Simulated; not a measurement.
# Na on Mo(100): the work function

The potential energy of an electron, averaged over planes parallel to the surface, for a clean slab of Mo(100) and one with Na on its upper face (PBE). Zero is each slab's Fermi level.

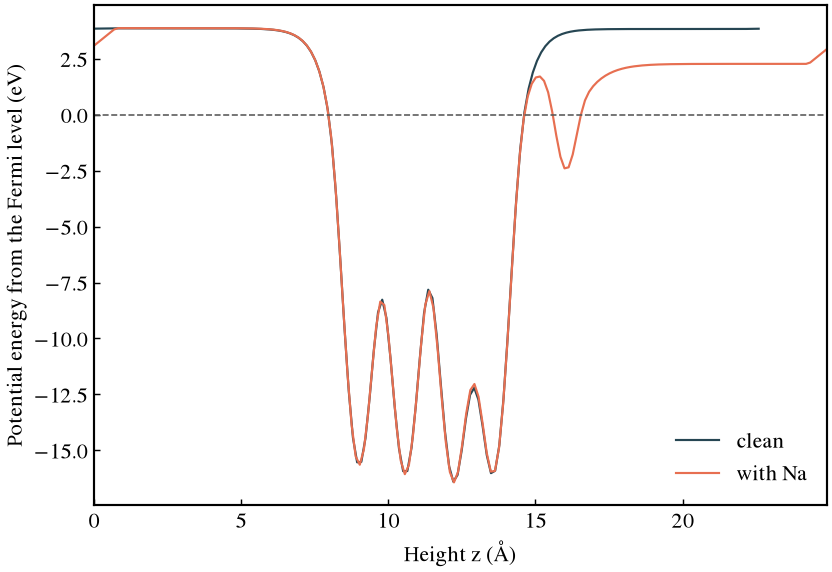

There is one Na atom to 19.8 Å² of surface. Na lowers the work function of the covered face from 3.83 to 2.27 eV; the bare lower face of the same slab stays at 3.87 eV. A drop means that the layer carries a dipole with its positive end outwards, of 0.17 e Å for each adsorbate. The slopes at the cell's edges are the counter-step of the dipole correction.

Unless a measurement is named, the values are calculated.

Run times and hardware (PBE, cutoff 420 eV), all on 4 threads of Arm Neoverse V1, shared host:

| run | formula | atoms | k-mesh | wall time |
| --- | --- | --- | --- | --- |
| relaxation of atoms | Mo | 4 | 12×12×1 | 21 s |
| relaxation of atoms and DOS | NaMo8 | 18 | 6×6×1 | 2.4 min |
